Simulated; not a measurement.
## Single-point calculation, with input and output: NH₃S

System: NH₃S (Thiohydroxylamine), multiplicity 3.
Method: HSE06/STO-3G, UKS.

The geometry is that of the parent species in another charge or spin state. The geometry comes from this level: GFN2-xTB.

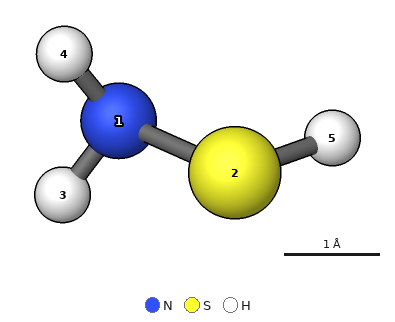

Fig. 1: The structure as given in the input (ball-and-stick view, seen at a tilt; atoms are numbered from 1 in the order of the input).

Input file
```yaml
crystal:
  periodic: [false, false, false]
  atoms:
    - {symbol: "N", position_ang: [-0.162760, -0.507400, -0.231700]}
    - {symbol: S, position_ang: [0.168270, 0.954370, 0.610330]}
    - {symbol: H, position_ang: [0.015040, -1.300690, 0.375430]}
    - {symbol: H, position_ang: [-1.135990, -0.524720, -0.519210]}
    - {symbol: H, position_ang: [1.115440, 1.378440, -0.234860]}
basis:
  gaussian:
    orbitals: STO-3G
magnetization:
  spin_polarized: true
  initial_magnetization: 2
hamiltonian:
  xc: {name: HSE06}
accuracy: high
```

Machine: 1 thread of Arm Neoverse V1, 24 GiB of memory available, shared host.

Launch command:
```bash
dft run input.yaml --threads 1 --pin off --max-ram 2610MiB --events-out events.jsonl --progress --plain --runs-dir runs
```

Output
```
Functional definition: HSE06
  name "HSE06"
  parameter a = 0.25
  parameter omega = 0.11/bohr
  exchange = pbe_x - a*pbe_x_sr(omega) + a*exact_x_sr(omega)
  correlation = pbe_c
289 factors; integrals over basis functions are off by at most 1.1e-8 eV
53 factors; integrals over basis functions are off by at most 1.2e-9 eV
mean field evaluation 1: about -12218.8375 eV, gradient 1.5e1 eV
mean field evaluation 2: about -12208.3550 eV, gradient 3.9e1 eV
mean field evaluation 4: about -12217.5411 eV, gradient 1.7e1 eV
mean field evaluation 8: about -12220.4802 eV, gradient 1.8e0 eV
mean field evaluation 16: about -12220.5239 eV, gradient 1.7e-4 eV
mean field evaluation 32: about -12220.5172 eV, gradient 2.0e-2 eV
mean field -12220.52386158 eV, -449.0959685444 hartree, gradient 5.5e-8 eV, S^2 2.002487; 2 other end points of the search recorded, 0 dependent functions left out
reference -12220.52386331 eV, -449.0959686082 hartree; 14, 12 occupied and 3, 5 virtual orbitals, 289 factors
Total energy: -12220.52386331 eV, -449.0959686082 hartree
```

Results in brief

```json
{"quantity": "outcome", "value": "converged"}
{"quantity": "total energy", "value": "−449.095969 hartree"}
{"quantity": "basis functions", "value": "17"}
{"quantity": "⟨S²⟩", "value": "2.002"}
{"quantity": "SCF solution under orbital rotations", "value": "stable"}
{"quantity": "wall time", "value": "3.9 s"}
{"quantity": "peak memory", "value": "0.12 GiB"}
```
